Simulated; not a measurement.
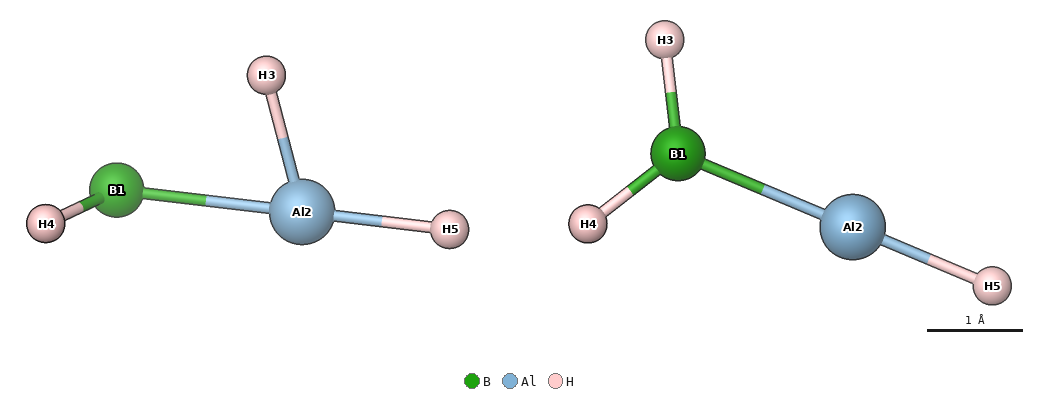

Two geometries of AlBH3 (multiplicity 2), drawn at one scale. One is the start of a relaxation, the other its converged end. Style: ball-and-stick. Shown at a tilt.

These are results of UKS PBE-D4/def2-SVP, not measurements. (force threshold 0.03 eV/Å; at most 250 steps)

Which of the two is the end point?

Answer. The right one is the relaxed one. The largest move after the best rigid fit is that of H3, 1.35 Å. Largest moves by element: H 1.35 Å, B 0.74 Å, Al 0.40 Å. Near-neighbour distances that change, for instance: Al2–H3 1.520 → 2.810 Å, B1–H3 2.068 → 1.218 Å, B1–H4 1.197 → 1.218 Å, Al2–H5 1.586 → 1.604 Å. New bonds form, among them: B1–H3 (2.07 → 1.22 Å). Bonds break, among them: Al2–H3 (1.52 → 2.81 Å). Over 13 geometry steps the energy falls by 1.875 eV. The largest force component goes from 2 to 0.0031 eV/Å.

Timing: a run of the calculation behind this (5 atoms in its input) took 10 s (wall time) on 2 threads of Arm Neoverse V2. Command: `dft run in.yaml --threads 2 --pin off --events-out ev --progress --plain --max-ram 4352MiB`. The host was shared with other jobs. The program was a development build.
